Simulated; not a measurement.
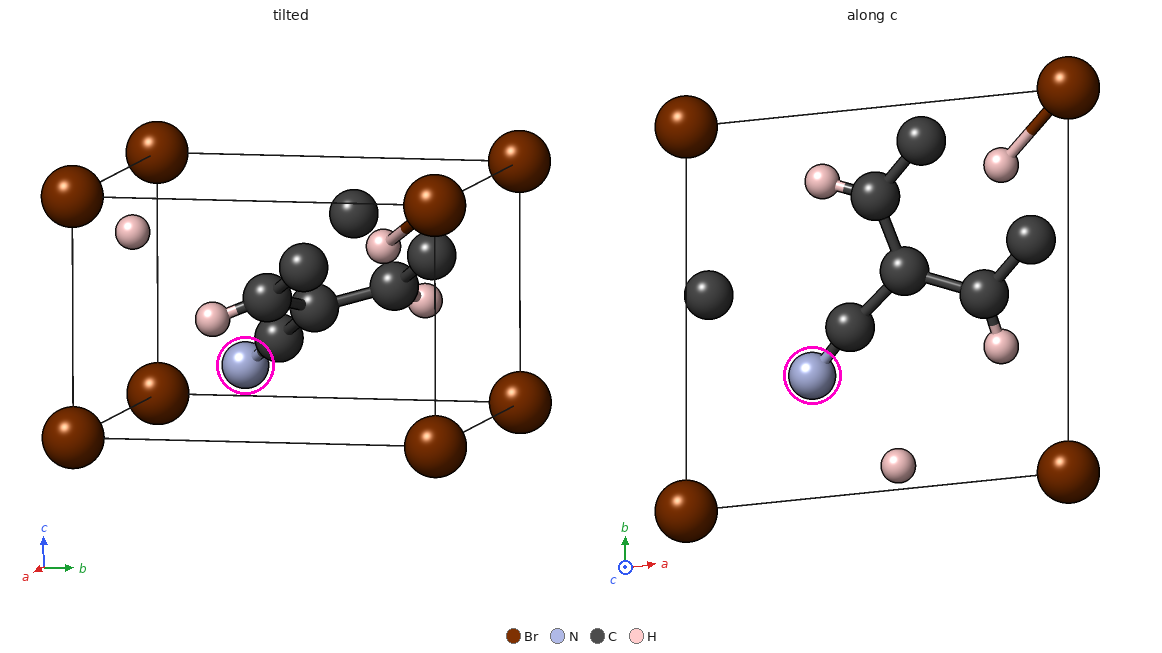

Structure drawing (ball-and-stick), viewed slightly off an axis and along the c axis. The simulation cell is drawn as a box.

Work out the formula from the picture.

H4C7BrN. The cell holds 4 H, 7 C, 1 Br, 1 N, counting shared atoms by their share.

Identify the circled atom and its coordination.

It is the only nitrogen atom in the cell, bonded to one C.

The geometry is that of a known structure type with a point defect put in, with the atoms shaken, without relaxation. It went into a calculation with the program.

At this level of theory the cell isn't at rest (compressed, at 11 GPa and force components up to 21.5 eV/Å), so its distances can differ from those at equilibrium, the more so the softer the solid.

The run behind this (13 atoms in its input) took 56 s (wall time) on 2 threads of Arm Neoverse N1. The host was shared with other jobs. The program was a development build.
